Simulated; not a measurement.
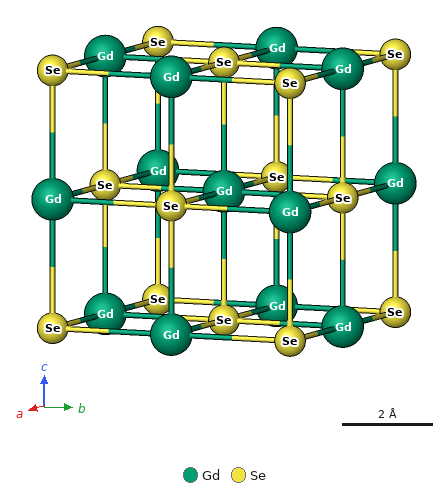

*The input geometry (ball-and-stick view of the cell 4 times as large as that of the calculation, set on its symmetry axes, seen slightly off an axis). An atom can appear more than once, as a periodic image.*

Near neighbours in the periodic cell (some may lie outside the picture): Gd has 6 Se at 2.89 Å; Se has 6 Gd at 2.89 Å.

# GdSe: single-point calculation

The run: single-point calculation of GdSe (2 atoms in the cell). Method and program: DFT PBE+U, scalar-relativistic, plane waves, PAW, Ueff = 4 eV on Gd f, spin-polarised.

It belongs to a series of runs on one base structure; here: bands on a fine mesh, Fermi surface. Figures and captions count atoms from 1; the log counts them from 0 in places.

Output:
```
Warning: checkpoint.read: spin seed differs: saved 54960c892702…, current 48787b8e7260…; the loaded state replaces the seed-built initial guess (but the starting_ns of a DFT+U solve that opens without the state's occupation matrices), so the run may converge into the producing seed's basin, or, where the symmetry group that follows from this deck's starting moments and starting_ns does not hold the saved magnetisation, lose that magnetisation at its first build. Where atoms have moved since the state was saved, this difference can also decide whether moments are moved with them. A self-consistent run of this deck without the state starts from its starting moments and, under a DFT+U term, its starting_ns
Gd: projections on atomic orbitals take those of the free atom [Kr 4d10] 4f7 5s2 5p6 5d1 6s2, of charge +0.00 (hamiltonian.pseudopotentials.projection_atoms); the dataset's partial waves leave at most 2.5e-4 of an orbital's norm unspanned inside its sphere
Se: projections on atomic orbitals take those of the free atom [Ar] 3d10 4s2 4p4, of charge +0.00 (hamiltonian.pseudopotentials.projection_atoms); the dataset's partial waves leave at most 2.3e-6 of an orbital's norm unspanned inside its sphere
Engine: dft, aarch64-unknown-linux-gnu
Pseudopotentials: kind: paw
Pseudopotential: Gd, paw, valence charge 18, recommended cutoff 420 eV (normal), Gd.paw
Pseudopotential: Se, paw, valence charge 16, recommended cutoff 420 eV (normal), Se.paw
Functional definition: PBE
  parameter kappa = 0.804
  parameter beta = 0.06672455060314922
  exchange = pbe_x(kappa = kappa, mu = beta*pi^2/3)
  correlation = pbe_c(beta = beta)
Crystal: 2 atoms, lattice volume = 48.050 Å³
Basis set: ecut = 420 eV, 941 PW (Γ), exchange–correlation on 60×60×60 points (8 copies of the dense FFT grid, shifted against one another)
Bands: 26, of which v1, the nominal top of the filled ones, is band 17 counted from 1 (16 counted from 0)
Symmetry: 48 space group operations
Space group: Fm-3m (ITA 225), of the structure as read, at distance tolerance 3.6e-5 Å
Magnetic group: BNS 225.116 (UNI 1618), of the structure as read, at distance tolerance 3.6e-5 Å
k-points: 29 of 512
Non-local potential: Gd, projectors of the file, l = 0: 3, l = 1: 2, l = 2: 2, l = 3: 3
Non-local potential: Se, projectors of the file, l = 0: 2, l = 1: 2, l = 2: 3, l = 3: 1
PAW form: soft (Blöchl's): semilocal exchange-correlation on the pseudo side does not see the compensation charge
PAW one-centre angular grid: Gd, 590 points (default); XC on 64 Gauss nodes
PAW one-centre angular grid: Se, 590 points (default); XC on 64 Gauss nodes
Initial density: read from a saved state, or passed on in memory by an earlier SCF of this step, an earlier step, the calling program or the single point that the run made first
Starting moments: Σ|m| = 7.76 μB on 1 of 2 sites; this step starts from the density that it was given
Initial wavefunctions: pseudopotential atomic-orbital guess
Functional: x = pbe(κ = 0.804, μ = 0.2195149727645171), c = pbe(β = 0.06672455060314922)
iter 1 solved again at ethr=3.70e-9 eV; its pass at ethr=3.10e-3 eV (dr2=1.26e-6 eV) is discarded
SCF iter   1: F=—  HF=-14804.720247 eV  |F-HF|=—  |Δ(HF+E_count)|=         —  Δρ=1.53e-5 (↑1.02e-5 ↓1.53e-5)  dr2=9.42e-8  dr2_m=4.41e-8  M=7.216 μB ∫|m|=7.289 μB  β_m=0.30  ethr=3.70e-9  ⟨swp⟩=4.3  Hψ=11817  notcnv=0
preconditioner: auto → none  [insulator: Δε(μ)=0.084 eV  Ē_g=13.782 eV  σ=0.050 eV  W_gap=0.71  n_scr=14 (ndim 8)  ℏωp=25.1 eV  f_vac=0.000  D(μ)=1.76/eV (n_scr^D=14)  ε∞_Penn≈4.3]
SCF iter   2: F=—  HF=-14804.720247 eV  |F-HF|=—  |Δ(HF+E_count)|=   1.47e-7  Δρ=1.15e-5 (↑8.66e-6 ↓1.15e-5)  dr2=4.27e-8  dr2_m=3.02e-8  M=7.216 μB ∫|m|=7.289 μB  β_m=0.61  ethr=2.77e-10  ⟨swp⟩=2.0  Hψ=1764  notcnv=0
SCF iter   3: F=—  HF=-14804.720247 eV  |F-HF|=—  |Δ(HF+E_count)|=   2.68e-7  Δρ=5.68e-6 (↑4.16e-6 ↓5.68e-6)  dr2=9.31e-9  dr2_m=9.40e-9  M=7.217 μB ∫|m|=7.289 μB  β_m=0.63  ethr=1.25e-10  ⟨swp⟩=2.4  Hψ=2177  notcnv=0
SCF iter   4: F=—  HF=-14804.720247 eV  |F-HF|=—  |Δ(HF+E_count)|=   4.21e-8  Δρ=3.48e-6 (↑3.48e-6 ↓3.11e-6)  dr2=7.11e-10  dr2_m=4.67e-9  M=7.217 μB ∫|m|=7.290 μB  β_m=0.81  ethr=2.74e-11  ⟨swp⟩=2.6  Hψ=2493  notcnv=0
SCF iter   5: F=—  HF=-14804.720247 eV  |F-HF|=—  |Δ(HF+E_count)|=   3.21e-8  Δρ=2.55e-6 (↑2.55e-6 ↓2.31e-6)  dr2=5.07e-9  dr2_m=1.26e-9  M=7.217 μB ∫|m|=7.290 μB  β_m=0.81  ethr=2.09e-12  ⟨swp⟩=3.2  Hψ=2833  notcnv=0
SCF iter   6: F=—  HF=-14804.720247 eV  |F-HF|=—  |Δ(HF+E_count)|=   3.96e-9  Δρ=8.21e-7 (↑8.04e-7 ↓8.21e-7)  dr2=6.12e-10  dr2_m=1.41e-10  M=7.217 μB ∫|m|=7.290 μB  β_m=0.85  ethr=2.09e-12  ⟨swp⟩=2.6  Hψ=2594  notcnv=0
SCF iter   7: F=—  HF=-14804.720247 eV  |F-HF|=—  |Δ(HF+E_count)|=  3.97e-10  Δρ=1.09e-7 (↑1.02e-7 ↓1.09e-7)  dr2=1.00e-11  dr2_m=2.36e-12  M=7.217 μB ∫|m|=7.290 μB  β_m=0.92  ethr=1.80e-12  ⟨swp⟩=2.2  Hψ=2211  notcnv=0
SCF iter   8: F=-14804.720247 eV  HF=-14804.720247 eV  |F-HF|=0.00e0  |Δ(HF+E_count)|=    0.00e0  Δρ=1.33e-8 (↑1.33e-8 ↓1.17e-8)  dr2=1.21e-13  dr2_m=4.43e-14  M=7.217 μB ∫|m|=7.290 μB  ethr=1.00e-12  ⟨swp⟩=5.7  Hψ=5871  notcnv=0
SCF 1 converged in 8 iterations: F = -14804.720247 eV  dr2 = 1.21e-13
  greatest PAW one-centre occupation: 1.000 electrons in one spin orbital (limit 2), on the Se atom at site 1 (counted from 0), in its partial waves of l = 2
NSCF: frozen V_eff on 195 k-points
SCF converged after 8 iterations
Magnetization: 7.2170 μB (20.6085 up, 13.3915 down)
Absolute magnetization: 7.2867 μB (∫|ρ↑−ρ↓|, with the PAW one-centre terms)
Spin contamination: 0.0101 ħ² per cell (⟨S²⟩ above its minimum at these occupations)
Per-site moments (μB) at R_I (Å): [(7.05783953466484, 1.19026889656125), (-0.03247383577756482, 1.19026889656125)]
Free energy (F): -14804.720247 eV
Harris-Foulkes:  -14804.720247 eV  (|F-HF|=0.00e0)
Internal energy: -14804.718044 eV  (E = F + TS)
E sigma→0 (E₀):  -14804.719146 eV
Entropy (-TS):   -0.002203 eV (-1.102 meV/atom)
Fermi energy:    14.533285 eV
--- Per-component energies (eV) ---
  E_band       = -334.007458
  E_kinetic    = 527.166254
  E_local      = -4143.104577  (includes V_loc(G=0)·N_el)
  E_nonlocal   = -310.519768
  E_hartree    = 1921.802786
  E_xc         = -340.808978
  E_vxc        = -355.620450  (∫ρ·V_xc dr)
  E_hubbard    = 0.112919  (on-site DFT+U / exact-exchange correction)
  E_vhub       = -13.872496  (the Hubbard potential's part of the band-sum identity)
  E_paw        = -8358.666246  (= ΣΔE_a)
  E_vpaw       = 118.338604  (= ΣTr[D̂ρ^β])
  E_aug_tail   = -0.000609  (compensation charges beyond the density's cutoff)
  E_ewald      = -4100.699825
  E_smearing   = -0.002203  (= −TS)
  E_closure    = -0.000000  (closes the sum)
  Σ components = -14804.720247   (vs F -14804.720247, Δ=0.00e0)
--- Forces (eV/Å), atoms counted from 1 ---
  atom   1  Gd     0.00000000     0.00000000    -0.00000000
  atom   2  Se    -0.00000000     0.00000000     0.00000000
  max |Σ_I F_I| component: 6.09e-29 eV/Å
--- Stress (GPa, compression-positive) ---
        2.929679       0.000000       0.000000
        0.000000       2.929679       0.000000
       -0.000000       0.000000       2.929679
  P = ⅓ Tr σ = 2.9297 GPa (29.297 kbar)
--- Band table (eV; the first three rows and the last of 58) ---
  k-point 0 ↑: bands = ["-34.4075", "-34.4075", "-34.3963", "-34.3963", "-34.3963", "-31.7557", "-9.0880", "-9.0880", "-9.0880", "-0.5538", "6.5075", "6.5075", "6.5075", "6.5842", "6.6471", "6.6471", "6.6471", "11.7870", "11.7870", "11.7870", "14.0425", "14.0425", "14.0425", "14.8837", "14.8837", "15.0839"]
  k-point 1 ↑: bands = ["-34.4075", "-34.4075", "-34.3963", "-34.3963", "-34.3963", "-31.7538", "-9.1386", "-9.0910", "-9.0910", "-0.4049", "6.5081", "6.5206", "6.5206", "6.5899", "6.6392", "6.6392", "6.6475", "10.7838", "11.2312", "11.2312", "14.2518", "14.3418", "14.3418", "15.6896", "15.6896", "16.0892"]
  k-point 2 ↑: bands = ["-34.4075", "-34.4075", "-34.3963", "-34.3962", "-34.3962", "-31.7490", "-9.2568", "-9.0983", "-9.0983", "-0.0314", "6.5217", "6.5553", "6.5553", "6.6041", "6.6211", "6.6211", "6.6484", "9.2914", "10.3751", "10.3751", "14.6152", "15.0689", "15.0689", "17.3829", "17.3829", "17.7911"]
  k-point 28 ↓: bands = ["-34.4150", "-34.4144", "-34.4028", "-34.4028", "-34.4026", "-28.6158", "-7.0125", "-7.0125", "-6.9603", "0.2823", "9.4723", "9.9091", "9.9091", "15.2013", "15.2013", "15.8201", "15.8201", "15.8315", "15.9191", "15.9227", "16.5040", "16.5040", "17.5730", "18.3326", "18.8291", "22.5904"]
Occupation matrices written to [file]
--- Löwdin populations: 2 sites ---
  site symbol       q [e]    m [muB]
     0     Gd     17.7764     7.2601
     1     Se     16.1649    -0.0458
  spilling = 0.001727 (of n_electrons = 34.000000)
--- Occupation matrices: 1 shell (run DFT+U table (all-electron-ortho-atomic); ε = 1.08e-6) ---
  Gd0 f_4F: site group Oh (m-3m)
  Gd0 f_4F up     Tr n = 6.9961  λ = 0.999 0.999 0.999 1.000 1.000 1.000 1.000  [3× z3 0.33 (T1u 1.00) T1u(1.00) | 3× z(x2-y2) 0.33 (T2u 1.00) T2u(1.00) | xyz 1.00 (A2u 1.00) A2u(1.00)]
  Gd0 f_4F dn     Tr n = 0.0530  λ = 0.005 0.005 0.005 0.005 0.011 0.011 0.011  [xyz 1.00 (A2u 1.00) A2u(1.00) | 3× z(x2-y2) 0.33 (T2u 1.00) T2u(1.00) | 3× z3 0.33 (T1u 1.00) T1u(1.00)]
  Tr n, λ and their labels are of the run-group-symmetrised matrices; stabiliser: 48 of 96 elements of G0×{1,Θ} (closed), max defect 3.8e-15 at τ = 2.3e-7
--- Fermi surface from the table of eigenstates, both spin states counted (twice the sheets' area in a run without spin) ---
  How far the three rows differ hints at the mesh's error and does not bound it.
  reading                E - E_F (eV)   area (Å⁻²)  resistivity times mean free path along x, y, z (Ω·m²), under one mean free path over the surface
  by tetrahedra                0.0153       28.035  1.0905e-15  1.0905e-15  1.0905e-15
  by the states' slopes  not read: the table lacks a row of a band that the level cuts (widen output.eigenstates.e_range, raise output.eigenstates.top_band)
  on every second point        0.0255       28.511  1.0723e-15  1.0723e-15  1.0723e-15
```

File populations.tsv:
```
# site	symbol	l	j	q_up	q_dn
# orbitals = lowdin
# n_electrons = 34.000000
# spilling = 0.001727
# projection_atom_Gd: [Kr 4d10] 4f7 5s2 5p6 5d1 6s2
# projection_atom_Se: [Ar] 3d10 4s2 4p4
0	Gd	0_5S	-	0.988152	0.990194
0	Gd	0_6S	-	0.207725	0.189661
0	Gd	1_5P	-	2.994153	2.990350
0	Gd	2_5D	-	1.331123	1.027729
0	Gd	3_4F	-	6.997065	0.060220
1	Se	0_4S	-	0.818190	0.820078
1	Se	1_4P	-	2.241431	2.285342
1	Se	2_3D	-	4.999940	4.999922
```

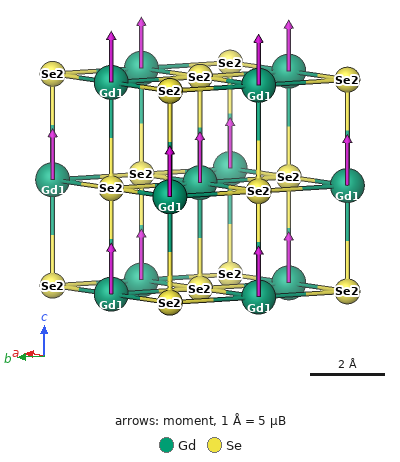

*Magnetic moments of the sites as pink arrows (ball-and-stick view of the cell 4 times as large as that of the calculation, set on its symmetry axes, seen at an oblique angle; atoms are numbered from 1 in the order of the input); small moments hardly show. The run is collinear, so the axis drawn is arbitrary.*

Site moments: Gd1 (7.06 μB). They are counted near the atoms and needn't add up to the moment of the cell.

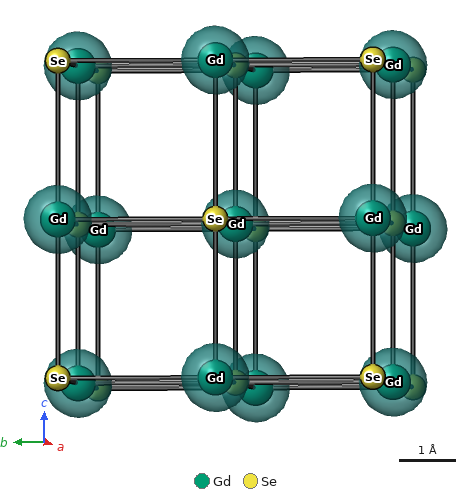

*Isosurface of the spin density (up minus down) at +2 e/Å³ (teal), seen at an oblique angle. Sticks mark near contacts. The outline is the cell set on symmetry axes.*

The cell of the calculation (2 atoms) carries 7.2 μB net. The fields are those of the smooth PAW valence density.

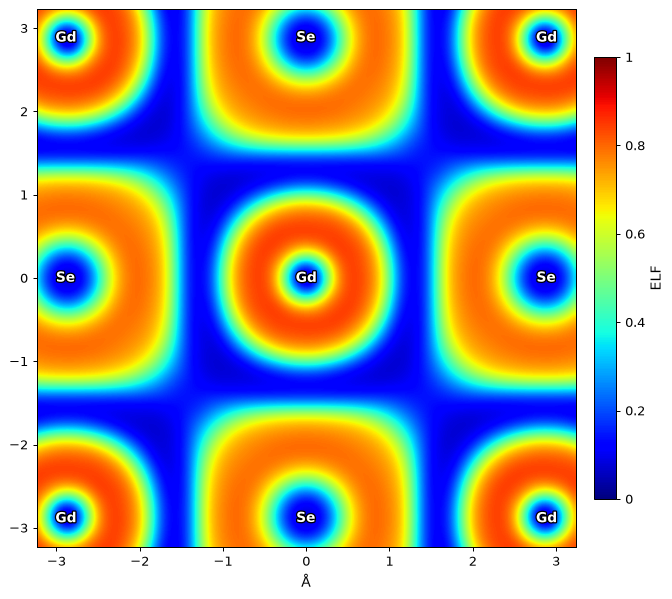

*ELF on the (001) plane of the conventional cell.*

Atoms in the plane: Gd and Se. Gd–Se (2.89 Å): the ELF peaks at about 0.80 in the valence shell of Se, 0.9 Å from its nucleus, and drops to about 0.15 between the two atoms (no shared pair; the contact is polar). The strong features right at Gd lie inside the PAW spheres (semicore, d or f shells) and say nothing about bonding.

The run was set up as follows.

Input:
```yaml
crystal:
  lattice:
    - [0.0, 2.8855003553, 2.8855003553]
    - [2.8855003553, 0.0, 2.8855003553]
    - [2.8855003553, 2.8855003553, 0.0]
  atoms:
    - { symbol: Gd, position: [0.5, 0.5, 0.5], spin: 7.76 }
    - { symbol: Se, position: [0.0, 0.0, 0.0] }
basis:
  ecutwfc: 420
  ecutrho_ratio: 4
kpoints:
  mp_grid: { grid: [8, 8, 8] }
hamiltonian:
  xc: pbe
  hubbard: { sites: [{ species: Gd, l: f, u_eff: 4.0 }] }
scf:
  occupations: { method: gaussian, width: 0.05 }
  lower_state_search: "off"
output:
  forces: true
  stress: true
  eigenvalues: true
  populations: true
  hubbard: { sites: [{ species: Gd, l: f }] }
  eigenstates:
    nscf_kmesh: { grid: [18, 18, 18] }
    de_dk: true
    e_range: [-2.5, 2.5]
  write_density: true
  write_potential: true
  elf: true
  volumetric_format: npy
magnetization:
  spin_polarized: true
checkpoint:
  read: start.run
  write: ck
  compress: false
  write_wavefunctions: false
  write_every: 100000
```

Command:
```bash
dft run input.yaml --threads 4 --pin off --max-ram 9216MiB --backend cpu --events-out ev --progress --plain --runs-dir out
```

Key numbers:

```tsv
quantity	value
outcome	converged
space group (tolerance 0.01 Å)	Fm-3m (225)
electrons treated	34
free energy	−14804.7202 eV
Fermi energy	14.533 eV
gap on the k-point mesh	none (metallic)
net moment of the cell	7.22 μB
integrated absolute moment	7.29 μB
pressure	2.93 GPa
largest force (length of the vector)	under 0.001 eV/Å
hardware	4 threads of Arm Neoverse V1, 24 GiB of memory available, shared host
wall time	7.1 s (CPU time 26 s)
peak memory	0.6 GiB
```

Notes:

DFT+U on an f shell has many self-consistent states, and spin–orbit coupling is left out here.
